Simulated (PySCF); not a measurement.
**NMR shielding calculation of C6H10O2**

System: C6H10O2, SMILES C=C(C)COC(C)=O.
Method: GIAO PBE0/pcSseg-1 NMR shielding, non-relativistic, IEF-PCM chloroform (PySCF 2.14.0).

The geometry comes from this level: PBE0-D3(BJ)/def2-SVP. Figures and captions count atoms from 1; the log counts them from 0 in places.

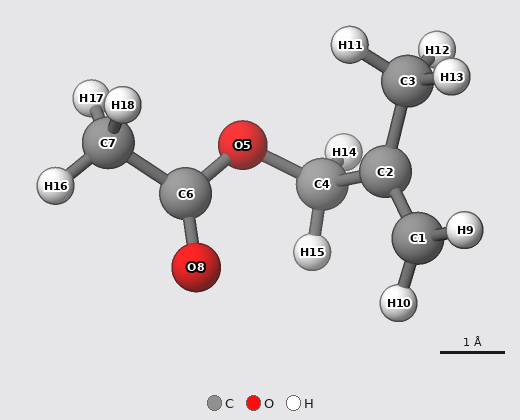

**Figure 1.** The structure as given in the input (ball-and-stick view, seen on its broad side; atoms are numbered from 1 in the order of the input).

Input:
```
{"job": {"xc": "PBE0", "basis": "pcSseg-1", "solvent": "chloroform", "kind": "nmr", "pop": false}, "charge": 0, "multiplicity": 1}
C     -1.939748    -0.498356    -0.943386
C     -1.389515    -0.210879     0.240064
C     -1.698303     1.030356     1.019479
C     -0.386711    -1.142739     0.861950
O      0.877506    -0.495650     1.028270
C      1.746944    -0.599474     0.007673
C      2.980323     0.213590     0.269873
O      1.541879    -1.251038    -0.980634
H     -2.678710     0.164028    -1.403601
H     -1.661512    -1.401327    -1.493027
H     -0.774463     1.595751     1.222561
H     -2.134976     0.780702     2.001547
H     -2.399441     1.685449     0.484567
H     -0.696398    -1.423384     1.880352
H     -0.257364    -2.047278     0.253202
H      3.788458    -0.124386    -0.389396
H      3.277402     0.145688     1.324472
H      2.761746     1.270359     0.051788
```

The first line tells a small driver script what to run in PySCF; the rest is the geometry in Å.

Run as:
```bash
OMP_NUM_THREADS=1 python <driver script> task.json out
```

Log:
```
coarse grid: 14888 points
cycle   1  E = -384.4007183644  dE =  1.047e+00  |g| = 8.906e-01  |ddm| = 3.678e+00
cycle   2  E = -384.1609144011  dE =  2.398e-01  |g| = 1.460e+00  |ddm| = 1.446e+00
cycle   3  E = -384.5420468633  dE = -3.811e-01  |g| = 2.286e-01  |ddm| = 1.005e+00
cycle   4  E = -384.5515585838  dE = -9.512e-03  |g| = 7.100e-02  |ddm| = 1.808e-01
cycle   5  E = -384.5522948749  dE = -7.363e-04  |g| = 2.392e-02  |ddm| = 4.783e-02
cycle   6  E = -384.5524142465  dE = -1.194e-04  |g| = 3.967e-03  |ddm| = 1.769e-02
cycle   7  E = -384.5524173657  dE = -3.119e-06  |g| = 1.282e-03  |ddm| = 3.562e-03
final grid: 143384 points
cycle   8  E = -384.6216621982  dE = -3.207e-05  |g| = 1.333e-02  |ddm| = 3.160e-02
cycle   9  E = -384.6216265230  dE =  3.568e-05  |g| = 1.954e-02  |ddm| = 1.957e-02
cycle  10  E = -384.6216957964  dE = -6.927e-05  |g| = 1.853e-03  |ddm| = 1.150e-02
cycle  11  E = -384.6216964643  dE = -6.679e-07  |g| = 3.704e-04  |ddm| = 1.256e-03
cycle  12  E = -384.6216964826  dE = -1.826e-08  |g| = 1.902e-04  |ddm| = 3.418e-04
cycle  13  E = -384.6216964893  dE = -6.716e-09  |g| = 2.132e-05  |ddm| = 1.324e-04
cycle  14  E = -384.6216964893  dE = -8.265e-11  |g| = 9.617e-06  |ddm| = 2.395e-05
```

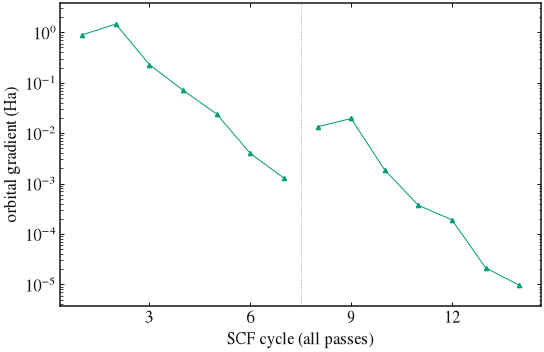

**Figure 2.** Convergence of the self-consistent field: orbital gradient against the SCF cycle. The dotted line marks the change from a coarse to the final integration grid. The first 7 cycles use a coarse grid, the final grid takes over at cycle 8, and the field converges after 14 cycles in all.

```
converged SCF energy = -384.6216964893

GIAO shielding tensors (ppm)
atom      isotropic    diamagn.    paramagn.     s11        s22        s33       span
  0 C       59.135     254.828    -195.693    -45.449     81.106    141.748    187.197
  1 C       33.646     263.607    -229.961    -89.144     31.894    158.189    247.333
  2 C      162.597     247.267     -84.670    146.418    155.709    185.662     39.244
  3 C      116.179     247.743    -131.563     87.459    118.602    142.477     55.018
  4 O      118.333     404.783    -286.451    -63.044    191.819    226.223    289.266
  5 C        8.241     251.367    -243.125    -91.600     43.427     72.897    164.497
  6 C      161.977     248.648     -86.671    140.238    152.904    192.789     52.551
  7 O      -91.508     406.281    -497.789   -376.794   -201.570    303.839    680.632
  8 H       25.854      31.140      -5.285     23.043     24.799     29.722      6.679
  9 H       25.795      32.330      -6.535     22.376     24.883     30.126      7.750
 10 H       29.102      31.516      -2.414     24.300     29.398     33.607      9.306
 11 H       29.442      28.385       1.057     25.917     27.200     35.209      9.293
 12 H       29.446      30.044      -0.599     25.586     27.999     34.752      9.166
 13 H       27.414      30.480      -3.067     23.893     26.560     31.788      7.894
 14 H       26.109      33.063      -6.955     23.352     26.308     28.667      5.315
 15 H       29.451      26.604       2.846     25.276     27.833     35.244      9.968
 16 H       29.089      27.595       1.493     25.013     28.544     33.710      8.697
 17 H       28.900      29.349      -0.449     25.465     27.793     33.442      7.977
```

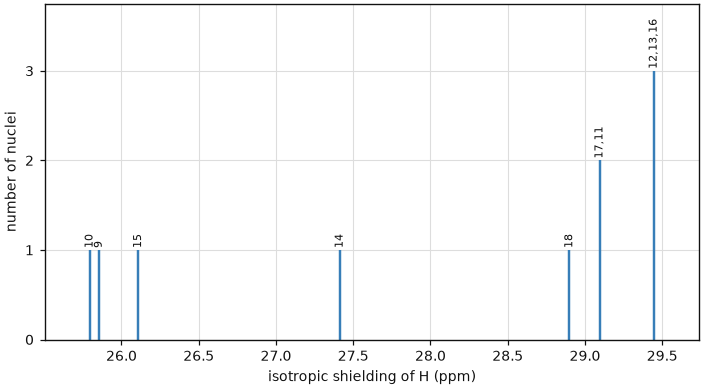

**Figure 3.** Isotropic shieldings of the hydrogen nuclei in this fixed geometry, labelled by atom number; shielding grows to the right, so chemical shift grows to the left. The least shielded is H10 (25.8 ppm), the most shielded H16 (29.5 ppm).

Summary:

| quantity | value |
| --- | --- |
| outcome | converged |
| total energy | −384.621696 hartree |
| HOMO | −7.41 eV |
| LUMO | 0.15 eV |
| dipole moment | 2.53 D |
| isotropic shielding, C | 8.2 to 162.6 ppm |
| isotropic shielding, O | −91.5 to 118.3 ppm |
| isotropic shielding, H | 25.8 to 29.5 ppm |
| hardware | 1 CPU thread, shared host |
| wall time | 34 s |
| peak memory | 1.1 GiB |

Hardware used: one thread of Intel Xeon at 2.7 GHz. The machine was shared with other jobs.
